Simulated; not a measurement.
Frequency calculation, with input and output: C$_{5}$H$_{10}$O

The run: frequency calculation of C$_{5}$H$_{10}$O (3,3-dimethyloxetane), SMILES CC1(C)COC1. Method and program: HF/STO-3G, RHF.

The geometry was optimised with HF/STO-3G. Figures and captions count atoms from 1; the log counts them from 0 in places.

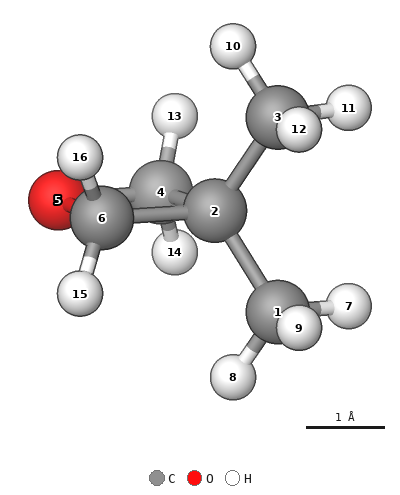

*The structure as given in the input (ball-and-stick view, seen at a tilt; atoms are numbered from 1 in the order of the input).*

Bond lengths as drawn: C–C 1.54 to 1.56 Å, C–H 1.09 Å and C–O 1.45 Å.

Key numbers

| quantity | value |
| --- | --- |
| outcome | converged |
| total energy | −266.698069 hartree |
| basis functions | 40 |
| largest force | 0.000 eV/Å |
| zero-point energy | 0.170574 hartree |
| dipole moment | 1.77 D |
| wavenumbers, lowest and highest | 93 and 3754 cm⁻¹ |
| hardware | 1 thread of Arm Neoverse V2, 24 GiB of memory available, shared host |
| wall time | 87 s |
| peak memory | 0.091 GiB |

Input file
```yaml
crystal:
  periodic: [false, false, false]
  atoms:
    - {symbol: C, position_ang: [-0.667450, -1.132556, 0.875813]}
    - {symbol: C, position_ang: [0.030995, -0.041634, 0.039632]}
    - {symbol: C, position_ang: [1.556869, -0.060868, 0.259834]}
    - {symbol: C, position_ang: [-0.411672, 0.019185, -1.453443]}
    - {symbol: O, position_ang: [-0.997022, 1.338713, -1.273828]}
    - {symbol: C, position_ang: [-0.623436, 1.369806, 0.131705]}
    - {symbol: H, position_ang: [-0.297421, -2.116091, 0.600634]}
    - {symbol: H, position_ang: [-1.741006, -1.112802, 0.715602]}
    - {symbol: H, position_ang: [-0.475507, -0.980013, 1.934054]}
    - {symbol: H, position_ang: [2.041441, 0.709604, -0.331896]}
    - {symbol: H, position_ang: [1.969134, -1.024060, -0.027028]}
    - {symbol: H, position_ang: [1.791023, 0.112034, 1.306385]}
    - {symbol: H, position_ang: [0.404194, 0.019149, -2.183216]}
    - {symbol: H, position_ang: [-1.151936, -0.729768, -1.752271]}
    - {symbol: H, position_ang: [-1.492114, 1.439844, 0.794059]}
    - {symbol: H, position_ang: [0.063907, 2.189458, 0.363943]}
basis:
  gaussian:
    orbitals: STO-3G
total_charge: 0
hamiltonian:
  xc: hf
phonons:
  temperatures: {t_min: 298.15, t_max: 298.15, t_step: 1}
```

Launched with:
```bash
dft run input.yaml --threads 1 --pin off --max-ram 3480MiB --events-out events.jsonl --progress --plain --runs-dir runs
```

Log
```
Functional definition: HF
  name "HF"
  exchange = exact_x
  correlation = 0
621 factors; integrals over basis functions are off by at most 1.4e-5 eV
mean field evaluation 1: about -7254.3402 eV, gradient 2.6e1 eV
mean field evaluation 2: about -7254.6648 eV, gradient 2.6e1 eV
mean field evaluation 4: about -7257.2109 eV, gradient 1.8e0 eV
mean field evaluation 8: about -7257.2242 eV, gradient 1.2e-5 eV
mean field -7257.22417673 eV, -266.6980693717 hartree, gradient 6.3e-5 eV, S^2 0.000000; 0 other end points of the search recorded, 0 dependent functions left out
the calculation of the forces begins
reference -7257.22417673 eV, -266.6980693717 hartree; 24, 24 occupied and 16, 16 virtual orbitals, 621 factors
these checks for a lower state are left out or cut short: stability, starts, cluster_reference, orbital_swaps, neighbouring_geometries, increment
621 factors; integrals over basis functions are off by at most 1.4e-5 eV
mean field evaluation 16: about -7257.2239 eV, gradient 1.6e-6 eV
mean field -7257.22392144 eV, -266.6980599900 hartree, gradient 1.6e-6 eV, S^2 0.000000; 0 other end points of the search recorded, 0 dependent functions left out
[... from here on the field's lines of each further geometry are left out, up to the last ...]
the calculation of the forces begins
reference -7257.22414883 eV, -266.6980683461 hartree; 24, 24 occupied and 16, 16 virtual orbitals, 621 factors
these checks for a lower state are left out or cut short: stability, starts, cluster_reference, orbital_swaps, neighbouring_geometries, increment
621 factors; integrals over basis functions are off by at most 1.4e-5 eV
mean field -7257.22414925 eV, -266.6980683617 hartree, gradient 1.6e-6 eV, S^2 0.000000; 0 other end points of the search recorded, 0 dependent functions left out
the calculation of the forces begins
reference -7257.22414925 eV, -266.6980683617 hartree; 24, 24 occupied and 16, 16 virtual orbitals, 621 factors
Total energy: -7257.22417673 eV, -266.6980693717 hartree
Atom 0 at    -0.667450    -1.132556     0.875813 Å, force    -0.000081     0.000121     0.000057 eV/Å
Atom 1 at     0.030995    -0.041634     0.039632 Å, force    -0.000057    -0.000267    -0.000223 eV/Å
Atom 2 at     1.556869    -0.060868     0.259834 Å, force    -0.000046     0.000120     0.000111 eV/Å
Atom 3 at    -0.411672     0.019185    -1.453443 Å, force    -0.000038    -0.000085     0.000136 eV/Å
Atom 4 at    -0.997022     1.338713    -1.273828 Å, force     0.000003    -0.000028     0.000079 eV/Å
Atom 5 at    -0.623436     1.369806     0.131705 Å, force    -0.000116    -0.000036    -0.000032 eV/Å
Atom 6 at    -0.297421    -2.116091     0.600634 Å, force     0.000064    -0.000109    -0.000060 eV/Å
Atom 7 at    -1.741006    -1.112802     0.715602 Å, force    -0.000024     0.000088    -0.000080 eV/Å
Atom 8 at    -0.475507    -0.980013     1.934054 Å, force    -0.000003     0.000009     0.000162 eV/Å
Atom 9 at     2.041441     0.709604    -0.331896 Å, force    -0.000024     0.000018    -0.000019 eV/Å
Atom 10 at     1.969134    -1.024060    -0.027028 Å, force    -0.000015    -0.000029    -0.000025 eV/Å
Atom 11 at     1.791023     0.112034     1.306385 Å, force     0.000028     0.000012     0.000008 eV/Å
Atom 12 at     0.404194     0.019149    -2.183216 Å, force     0.000052     0.000126    -0.000084 eV/Å
Atom 13 at    -1.151936    -0.729768    -1.752271 Å, force     0.000050     0.000036     0.000014 eV/Å
Atom 14 at    -1.492114     1.439844     0.794059 Å, force     0.000089    -0.000077     0.000028 eV/Å
Atom 15 at     0.063907     2.189458     0.363943 Å, force     0.000117     0.000102    -0.000072 eV/Å
Dipole moment:     0.175013    -0.235092     0.223692 e Å
Vibrations: 93.30 230.88 260.70 350.97 380.15 441.53 450.72 743.04 1023.96 1082.91 1088.57 1091.66 1153.25 1172.77 1229.43 1238.05 1308.25 1315.88 1355.20 1473.27 1515.68 1550.96 1552.42 1680.80 1732.87 1740.50 1812.04 1828.52 1829.01 1833.65 1837.57 1839.73 3561.17 3566.07 3566.30 3566.65 3684.36 3687.34 3747.61 3748.92 3752.45 3754.25 cm⁻¹, zero-point energy 4.641557 eV
```

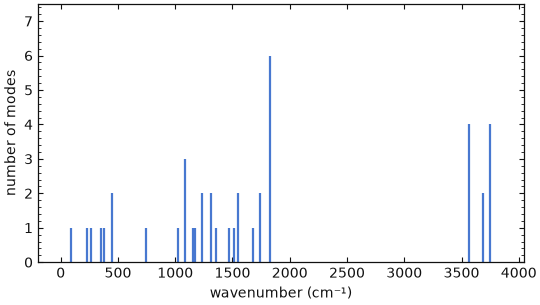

*Harmonic vibrational wavenumbers from the force constants; neighbouring modes closer than 17 cm⁻¹ are counted in one stick.*

42 modes from 93 to 3754 cm⁻¹, none imaginary.

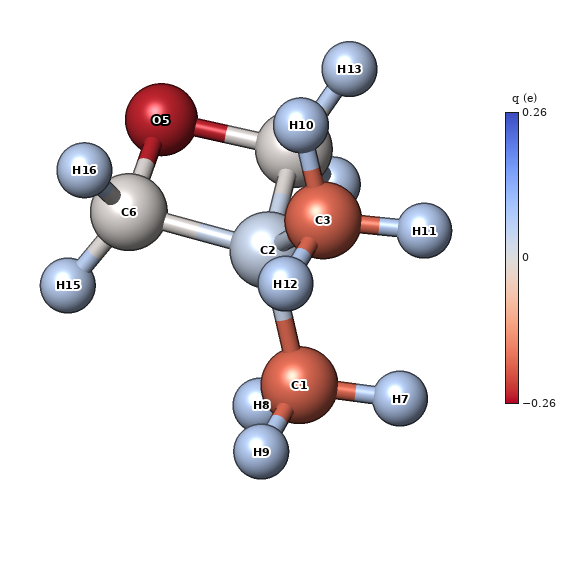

*Mulliken charges, as the colour of each atom (ball-and-stick view, seen at a tilt; atoms are numbered from 1 in the order of the input; Mulliken charges depend strongly on the basis).*

By element: C −0.18 to +0.03, O −0.24 and H +0.06 e.
